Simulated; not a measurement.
## Electronic structure of CH6OSi in real space

Input file:

```
crystal:
  periodic: [false, false, false]
  atoms:
    - { symbol: Si, position_ang: [-0.019765, 0.028609, 0.156457] }
    - { symbol: H, position_ang: [0.113992, 0.002441, 1.603564] }
    - { symbol: H, position_ang: [1.43218, 0.017211, 0.203963] }
    - { symbol: C, position_ang: [-0.79135, 1.560617, -0.578647] }
    - { symbol: H, position_ang: [-1.866133, 1.597009, -0.360914] }
    - { symbol: H, position_ang: [-0.321961, 2.459732, -0.160233] }
    - { symbol: H, position_ang: [-0.665455, 1.582073, -1.66765] }
    - { symbol: O, position_ang: [-0.764119, -1.301808, -0.517207] }
    - { symbol: H, position_ang: [-0.61949, -2.141983, -0.060734] }
basis:
  gaussian: { orbitals: "6-31G*" }
hamiltonian:
  xc: b3lyp
  dispersion: d4
relax:
  f_tol: 0.03
  max_steps: 50
output:
  orbitals: {}
```

Command:

```sh
dft run input.yaml --threads 1 --pin off --max-ram 2048MiB --backend cpu --events-out ev --progress --plain --runs-dir out
```

The fields are those of the run's last geometry, not of the input's.

The calculation used RKS B3LYP-D4/6-31G*.

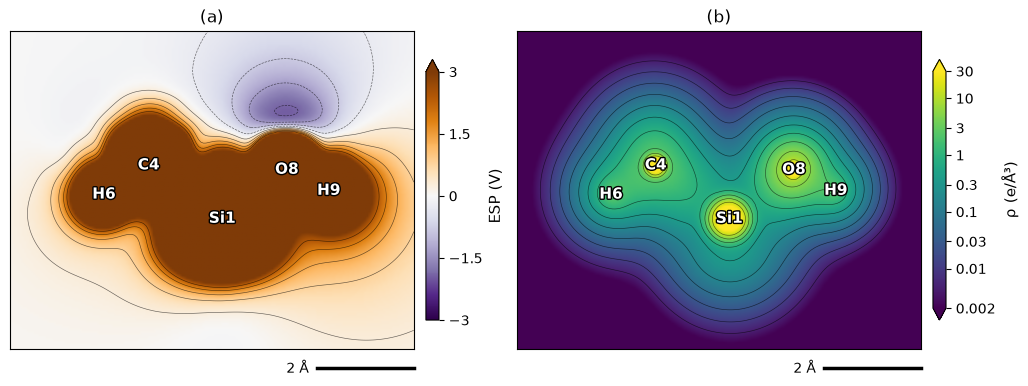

Figure 1. (a) molecular electrostatic potential; (b) total electron density on the plane of atoms Si1, O8 and H9.

**Interpret the plot.**

The section cuts through Si, C, H and O sites. Si–O (1.67 Å): the density is about 1.1 e/Å³ at the midpoint. C–Si (1.87 Å): ρ is about 0.98 e/Å³ halfway. O–H (0.97 Å): the density is about 3.5 e/Å³ at the midpoint. C–H (1.10 Å): the density is about 1.9 e/Å³ at the midpoint. In this plane, outside the dense part of the molecule, the potential is most negative (−2.0 V) near O8.

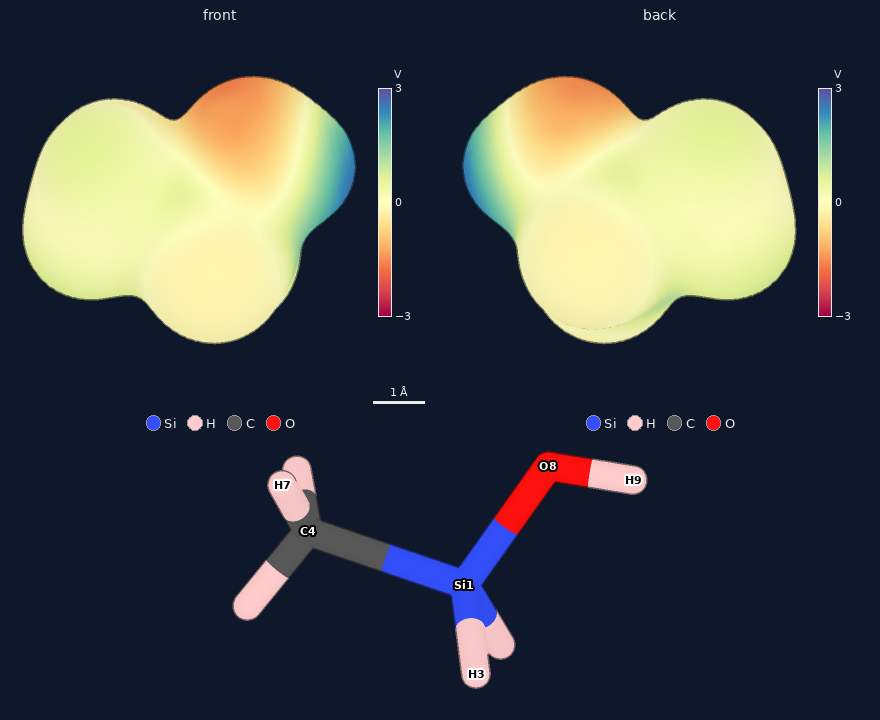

Figure 2. The molecular electrostatic potential painted on the density surface at 0.002 e/bohr³, seen from the front and from behind; red is negative and blue positive. The bare structure is drawn below in the same view.

**Where is the surface potential most negative and most positive?**

The most negative region (about −1.6 V) lies over O8, the most positive (about +2.5 V) over H9. O8 is a likely acceptor of a hydrogen bond.

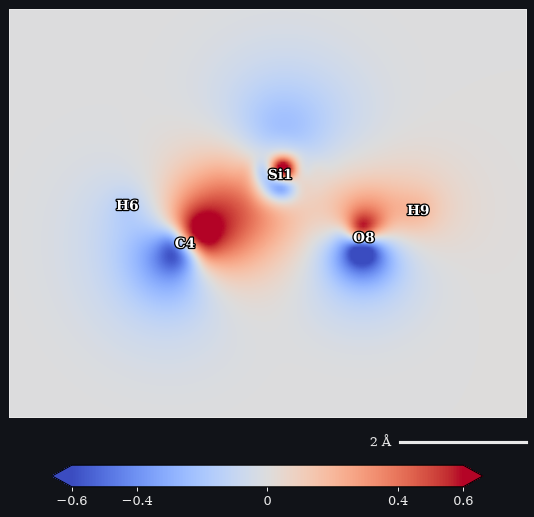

Figure 3. The HOMO−1 on the plane of atoms Si1, C4 and H6 (values in Å⁻³ᐟ²; the overall sign is arbitrary).

**Describe this orbital and give its energy.**

Its weight (Hirshfeld) is mainly on C4 (about 30 %), Si1 (about 25 %), O8 (about 15 %), H2 (about 10 %) and H3 (about 10 %). Its energy is −8.47 eV.

The B3LYP-D4/6-31G* relaxation behind this (9 atoms in its input) needed 14 s on one thread of AMD EPYC 7R43 (Zen 3), with a peak memory of 0.15 GiB. The host was shared with other jobs. The program was a development build.
